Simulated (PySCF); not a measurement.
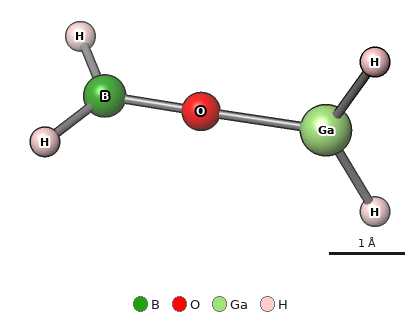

Figure 1. The input geometry (ball-and-stick view, seen at a tilt). Sticks mark near contacts.

Run report: GaBH4O, property calculation

GaBH4O, SMILES B[O][GaH2], computed with r2SCAN/def2-TZVP, RKS (PySCF 2.14.0).

The geometry comes from this level: GFN2-xTB.

The input (input.py):
```python
import numpy
from pyscf import gto, scf, dft, lo

system = gto.Mole()
system.atom = '''
B     -1.175600     0.053230    -0.972240
O     -0.139280     0.022360    -0.131330
Ga     1.181600    -0.043570     0.969890
H     -1.932940    -0.849740    -0.994720
H     -1.322890     0.981270    -1.684200
H      0.933020     0.583150     2.359830
H      2.456080    -0.746700     0.452770
'''
system.verbose = 3
system.max_memory = 1860
system.basis = 'def2-tzvp'
system.spin = 0
system.charge = 0
system.build()

calc0 = dft.RKS(system)
calc0.xc = 'r2scan'
calc0.grids.level = 5
calc0.conv_tol = 1e-10
calc0.kernel()
if not calc0.converged:
    calc0 = calc0.newton().run(calc0.mo_coeff, calc0.mo_occ)

e_tot = calc0.e_tot
print('E = %.10f Eh' % e_tot)
dip = calc0.dip_moment()
pop, q = calc0.mulliken_pop()
quad = calc0.quad_moment()
occ = calc0.mo_coeff[:, calc0.mo_occ > 0]
iaos = lo.vec_lowdin(lo.iao.iao(system, occ), calc0.get_ovlp())
c = iaos.T @ calc0.get_ovlp() @ occ
pop_iao, q_iao = scf.hf.mulliken_pop(lo.iao.reference_mol(system), (c * calc0.mo_occ[calc0.mo_occ > 0]) @ c.T, numpy.eye(c.shape[0]), verbose=0)
print('IAO charges', numpy.round(q_iao, 4))
```

Run as:
```bash
OMP_NUM_THREADS=1 python input.py
```

Output:
```
converged SCF energy = -2027.34005727319
E = -2027.3400572732 Eh
Dipole moment(X, Y, Z, Debye):  1.16796, -0.02922,  0.95360
 ** Mulliken pop  **
pop of  0 B 1s            0.91576
pop of  0 B 2s            1.05585
pop of  0 B 3s            0.52632
pop of  0 B 4s            0.36008
pop of  0 B 5s            0.04367
pop of  0 B 2px           0.31704
pop of  0 B 2py           0.39140
pop of  0 B 2pz           0.26601
pop of  0 B 3px           0.20449
pop of  0 B 3py           0.31111
pop of  0 B 3pz           0.18744
pop of  0 B 4px           0.01749
pop of  0 B 4py           0.04399
pop of  0 B 4pz           0.02105
pop of  0 B 3dxy          0.01653
pop of  0 B 3dyz          0.01196
pop of  0 B 3dz^2         0.01136
pop of  0 B 3dxz          0.01480
pop of  0 B 3dx2-y2       0.01186
pop of  0 B 4dxy          0.02281
pop of  0 B 4dyz          0.01572
pop of  0 B 4dz^2         0.01708
pop of  0 B 4dxz         -0.01503
pop of  0 B 4dx2-y2       0.00391
pop of  0 B 4f-3          0.00265
pop of  0 B 4f-2          0.00428
pop of  0 B 4f-1          0.00097
pop of  0 B 4f+0          0.00241
pop of  0 B 4f+1          0.00534
pop of  0 B 4f+2          0.00286
pop of  0 B 4f+3          0.00255
pop of  1 O 1s            0.79233
pop of  1 O 2s            1.17811
pop of  1 O 3s            0.58261
pop of  1 O 4s            0.87654
pop of  1 O 5s            0.45301
pop of  1 O 2px           0.61992
pop of  1 O 2py           0.67146
pop of  1 O 2pz           0.62650
pop of  1 O 3px           0.62426
pop of  1 O 3py           0.69062
pop of  1 O 3pz           0.64056
pop of  1 O 4px           0.07281
pop of  1 O 4py           0.34344
pop of  1 O 4pz           0.15762
pop of  1 O 3dxy          0.00012
pop of  1 O 3dyz          0.00008
pop of  1 O 3dz^2         0.00012
pop of  1 O 3dxz          0.00031
pop of  1 O 3dx2-y2       0.00016
pop of  1 O 4dxy          0.00375
pop of  1 O 4dyz          0.00260
pop of  1 O 4dz^2         0.00268
pop of  1 O 4dxz          0.00299
pop of  1 O 4dx2-y2       0.00202
pop of  1 O 4f-3          0.00017
pop of  1 O 4f-2          0.00029
pop of  1 O 4f-1          0.00004
pop of  1 O 4f+0          0.00018
pop of  1 O 4f+1          0.00045
pop of  1 O 4f+2          0.00041
pop of  1 O 4f+3          0.00017
pop of  2 Ga 1s           1.99959
pop of  2 Ga 2s           2.00181
pop of  2 Ga 3s           1.18521
pop of  2 Ga 4s           0.78158
pop of  2 Ga 5s           0.88675
pop of  2 Ga 6s           0.31352
pop of  2 Ga 2px          1.99308
pop of  2 Ga 2py          1.99304
pop of  2 Ga 2pz          1.99311
pop of  2 Ga 3px          1.49874
pop of  2 Ga 3py          1.48801
pop of  2 Ga 3pz          1.49940
pop of  2 Ga 4px          0.50428
pop of  2 Ga 4py          0.51152
pop of  2 Ga 4pz          0.50428
pop of  2 Ga 5px          0.41243
pop of  2 Ga 5py          0.20768
pop of  2 Ga 5pz          0.43226
pop of  2 Ga 6px          0.08579
pop of  2 Ga 6py          0.06842
pop of  2 Ga 6pz          0.10147
pop of  2 Ga 3dxy         1.75668
pop of  2 Ga 3dyz         1.75506
pop of  2 Ga 3dz^2        1.75905
pop of  2 Ga 3dxz         1.75907
pop of  2 Ga 3dx2-y2      1.75668
pop of  2 Ga 4dxy         0.22152
pop of  2 Ga 4dyz         0.22144
pop of  2 Ga 4dz^2        0.22062
pop of  2 Ga 4dxz         0.21773
pop of  2 Ga 4dx2-y2      0.22033
pop of  2 Ga 5dxy         0.02800
pop of  2 Ga 5dyz         0.02641
pop of  2 Ga 5dz^2        0.03641
pop of  2 Ga 5dxz         0.04132
pop of  2 Ga 5dx2-y2      0.02709
pop of  2 Ga 6dxy         0.01757
pop of  2 Ga 6dyz         0.01473
pop of  2 Ga 6dz^2        0.02675
pop of  2 Ga 6dxz         0.01392
pop of  2 Ga 6dx2-y2      0.01323
pop of  2 Ga 4f-3         0.00579
pop of  2 Ga 4f-2         0.01069
pop of  2 Ga 4f-1         0.00380
pop of  2 Ga 4f+0         0.00535
pop of  2 Ga 4f+1         0.01023
pop of  2 Ga 4f+2         0.00560
pop of  2 Ga 4f+3         0.00315
pop of  3 H 1s            0.26992
pop of  3 H 2s            0.52088
pop of  3 H 3s            0.23397
pop of  3 H 2px           0.00353
pop of  3 H 2py           0.00475
pop of  3 H 2pz           0.00140
pop of  4 H 1s            0.26983
pop of  4 H 2s            0.52087
pop of  4 H 3s            0.23386
pop of  4 H 2px           0.00166
pop of  4 H 2py           0.00491
pop of  4 H 2pz           0.00309
pop of  5 H 1s            0.23067
pop of  5 H 2s            0.52075
pop of  5 H 3s            0.31823
pop of  5 H 2px           0.00097
pop of  5 H 2py           0.00125
pop of  5 H 2pz           0.00366
pop of  6 H 1s            0.23068
pop of  6 H 2s            0.52076
pop of  6 H 3s            0.31815
pop of  6 H 2px           0.00322
pop of  6 H 2py           0.00140
pop of  6 H 2pz           0.00128
 ** Mulliken atomic charges  **
charge of    0B =      0.20622
charge of    1O =     -0.34633
charge of    2Ga =      0.35981
charge of    3H =     -0.03444
charge of    4H =     -0.03423
charge of    5H =     -0.07553
charge of    6H =     -0.07549
Traceless quadrupole moment (Debye*A):

IAO charges [ 0.1634 -0.5477  0.7217 -0.0255 -0.0249 -0.1435 -0.1435]
```

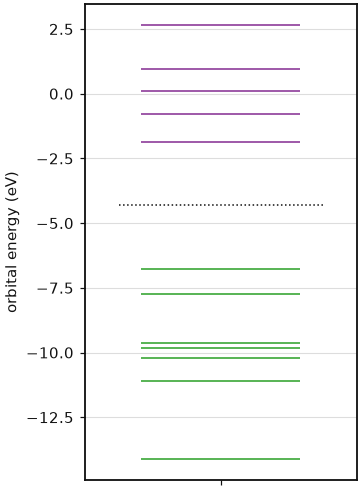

Figure 2. Orbital energies near the frontier; the dotted line parts filled from empty levels, and levels within 0.02 eV of each other stand side by side. Highest filled −6.76 eV, lowest empty −1.86 eV, 4.90 eV apart.

Key numbers:

| quantity | value |
| --- | --- |
| outcome | converged |
| total energy | −2027.340057 hartree |
| basis functions | 134 |
| HOMO | −6.76 eV |
| LUMO | −1.86 eV |
| dipole moment | 1.51 D |
| hardware | 1 thread of Intel Xeon @ 2.50GHz (Skylake/Cascade Lake), 189 GiB of memory available, shared host |
| wall time | 90 s |
| peak memory | 0.88 GiB |
